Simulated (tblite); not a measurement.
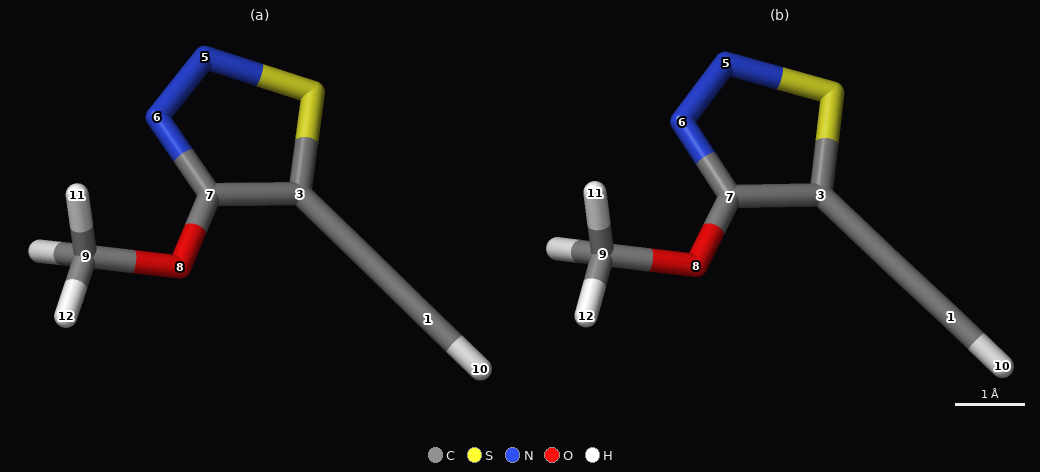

The structure of C5H4N2OS before (left) and after (right) a relaxation, at one scale.

Style: stick. Shown at a tilt.

These are results of tblite 0.8.0, GFN2-xTB geometry optimisation, gas phase, not measurements. 

> What changed between the two?

The energy falls by 25.5 kJ/mol in 30 geometry steps. An N atom moves most after the best rigid fit: 0.092 Å. By element the largest moves are N 0.092 Å, H 0.061 Å, O 0.059 Å, C 0.053 Å, S 0.021 Å. Some distances before and after: C–N 1.399 → 1.340 Å, N–N 1.320 → 1.266 Å, N–S 1.681 → 1.644 Å, C–O 1.361 → 1.335 Å. Among the angles between lasting bonds that change: C–C–O 119.8° → 123.6°, C–O–C 112.1° → 115.3°, N–N–C 111.7° → 114.8°.

Timing: the GFN2-xTB geometry optimisation behind this (13 atoms in its input) took 0.31 s of wall time on one thread of Arm Neoverse N1, with a peak memory of 0.18 GiB. The host was shared with other jobs, which can slow a run.
